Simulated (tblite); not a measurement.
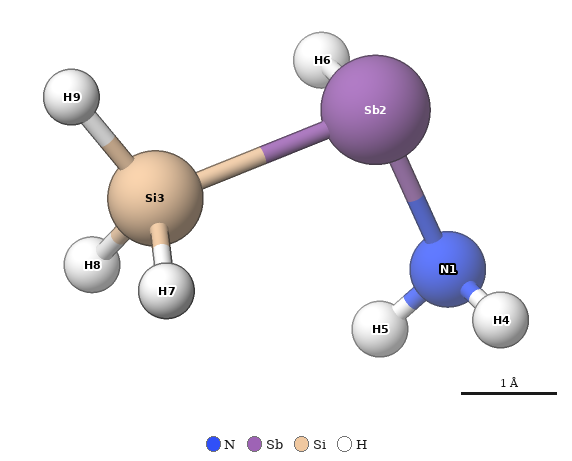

**Figure 1.** The structure (ball-and-stick view, seen at a tilt; atoms are numbered from 1 in the order of the input). Sticks mark near contacts. Bond lengths as drawn: H–N 1.01 Å, H–Sb 1.71 Å, H–Si 1.46 to 1.47 Å, N–Sb 2.03 Å and Sb–Si 2.56 Å.

# Run report: SiSbNH₆, frequency calculation

System: SiSbNH₆.
Method: GFN2-xTB, R-SCC (tblite 0.8.0).

The geometry was optimised with GFN2-xTB.

**Input (run.py)**
```python
import json
import numpy as np
from tblite.interface import Calculator
from tblite.interface import symbols_to_numbers
from ase.data import atomic_masses

symbols = list(map(str, np.loadtxt("geom.xyz", skiprows=2, usecols=0, dtype=str, ndmin=1)))
numbers = np.array(symbols_to_numbers(symbols))
positions = np.loadtxt("geom.xyz", skiprows=2, usecols=(1, 2, 3), ndmin=2) / 0.5291772

calc = Calculator("GFN2-xTB", numbers, positions, charge=0, uhf=0)
calc.set("verbosity", 0)
calc.set("accuracy", 0.01)
sp = calc.singlepoint()
h = 0.005  # bohr
n = positions.size
H, D = np.zeros((n, n)), np.zeros((n, 3))
for a in range(n):
    g, d = [], []
    for sign in (1, -1):
        x = positions.ravel().copy()
        x[a] += sign * h
        calc.update(x.reshape(-1, 3))
        y = calc.singlepoint()
        g.append(y.get('gradient').ravel())
        d.append(y.get('dipole'))
    H[a], D[a] = (g[0] - g[1]) / (2 * h), (d[0] - d[1]) / (2 * h)
mass = np.repeat(atomic_masses[numbers], 3)
H = (H + H.T) / 2 / np.sqrt(np.outer(mass, mass))
# project out translations and rotations
com = positions - atomic_masses[numbers] @ positions / atomic_masses[numbers].sum()
T = [np.tile(v, len(numbers)) for v in np.eye(3)] + [np.cross(com, v).ravel() for v in np.eye(3)]
U, sv, _ = np.linalg.svd((np.array(T) * np.sqrt(mass)).T)
Q = U[:, (sv > 1e-3 * sv.max()).sum():]
w, V = np.linalg.eigh(Q.T @ H @ Q)
freq = np.sign(w) * np.sqrt(np.abs(w)) * 5140.487
inten = (((Q @ V).T / np.sqrt(mass)) @ D) ** 2
inten = inten.sum(axis=1) * 974.88
print(f"E = {sp.get('energy'):.8f} Eh, max gradient {np.abs(sp.get('gradient')).max():.2e} Eh/bohr")
print("mode   frequency/cm^-1   IR/(km/mol)")
for i, (v, s) in enumerate(zip(freq, inten), 1):
    print(f"{i:4d} {v:14.2f} {s:14.3f}")
zpe = freq[freq > 0].sum() / 2 / 219474.63
print(f"imaginary modes: {(freq < -10).sum()}, zero-point energy {zpe:.6f} Eh = {zpe * 627.5095:.4f} kcal/mol")
out = {k: np.asarray(sp.get(k)).tolist() for k in ("energy", "gradient", "charges", "dipole", "orbital-energies", "orbital-occupations")}
out.update(symbols=symbols, positions=(positions * 0.529177210903).tolist(), frequencies=freq.tolist(), intensities=inten.tolist(), zpe=zpe)
json.dump(out, open("results.json", "w"))
```

**File geom.xyz**
```
9
start geometry
N      0.007685     0.604923    -1.908173
Sb     1.076667     1.040866    -0.236168
Si     0.011134    -0.705783     1.294756
H      0.523017    -0.003704    -2.530591
H     -0.868008     0.136219    -1.710468
H     -0.111768     2.170689     0.233431
H      0.459963    -2.040061     0.885852
H     -1.452235    -0.744847     1.279167
H      0.441945    -0.504703     2.675095
```

Hardware: 1 thread of Intel Xeon @ 2.70GHz, 189 GiB of memory available, shared host.

Launch command:
```bash
python run.py
```

**The program's output**
```
E = -9.90557506 Eh, max gradient 1.88e-05 Eh/bohr
mode   frequency/cm^-1   IR/(km/mol)
   1          55.37          0.376
   2         107.05         24.549
   3         135.82         22.261
   4         297.86          6.789
   5         366.08         20.329
   6         393.66          5.686
   7         488.95        133.431
   8         552.57        102.134
   9         600.83         23.034
  10         720.65        357.773
  11         755.12        503.917
  12         789.82        128.570
  13         814.57        140.916
  14         840.36         50.423
  15        1517.10        563.071
  16        1539.48        391.389
  17        2217.99        284.763
  18        2234.34        281.128
  19        2269.70        320.350
  20        3400.45          1.138
  21        3435.00          9.478
imaginary modes: 0, zero-point energy 0.053612 Eh = 33.6418 kcal/mol
```

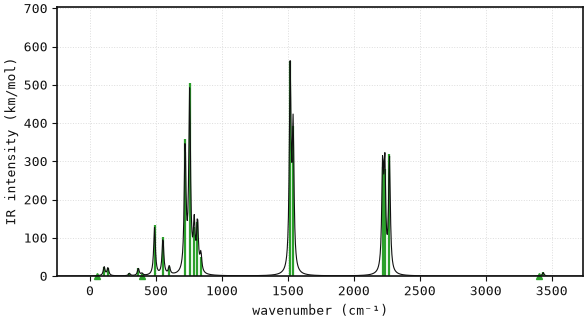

**Figure 2.** Harmonic infrared spectrum, unscaled: sticks (degenerate modes added up, dark ones marked on the axis) with a Lorentzian envelope of 16 cm⁻¹ full width, scaled to the tallest stick. 21 modes from 55 to 3435 cm⁻¹, none imaginary. The strongest line is at 1517 cm⁻¹ (563 km/mol).

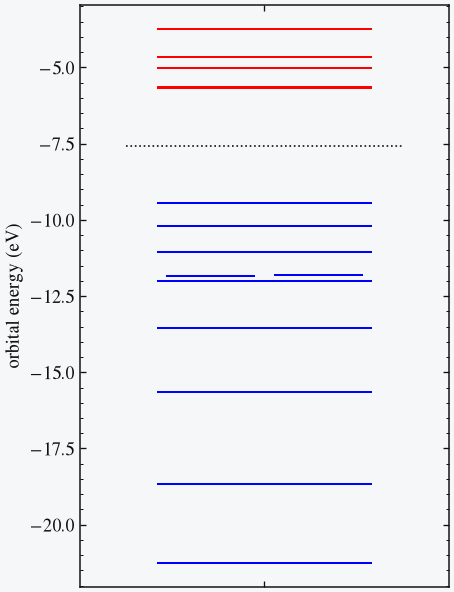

**Figure 3.** Orbital energies near the frontier; the dotted line parts filled from empty levels, and levels within 0.02 eV of each other stand side by side. Highest filled −9.45 eV, lowest empty −5.69 eV, 3.76 eV apart.

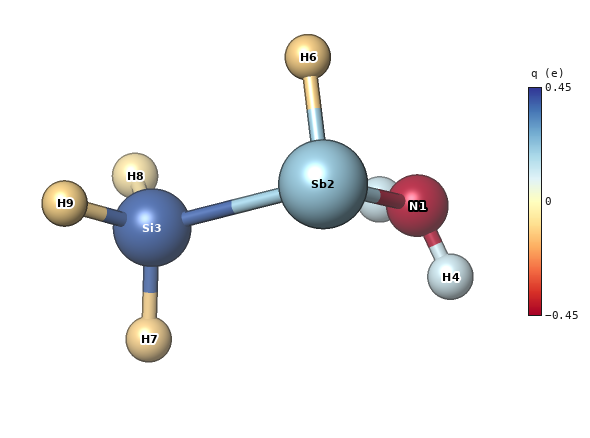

**Figure 4.** Mulliken charges, as the colour of each atom (ball-and-stick view, seen at a tilt; atoms are numbered from 1 in the order of the input). By element: N −0.43, Sb +0.20, Si +0.38 and H −0.12 to +0.14 e.

**Key numbers**

| quantity | value |
| --- | --- |
| outcome | converged |
| total energy | −9.905575 hartree |
| basis functions | 28 |
| largest force | 0.001 eV/Å |
| HOMO | −9.45 eV |
| LUMO | −5.69 eV |
| zero-point energy | 0.053612 hartree |
| dipole moment | 1.73 D |
| wavenumbers, lowest and highest | 55 and 3435 cm⁻¹ |
| wall time | 0.82 s |
| peak memory | 0.068 GiB |
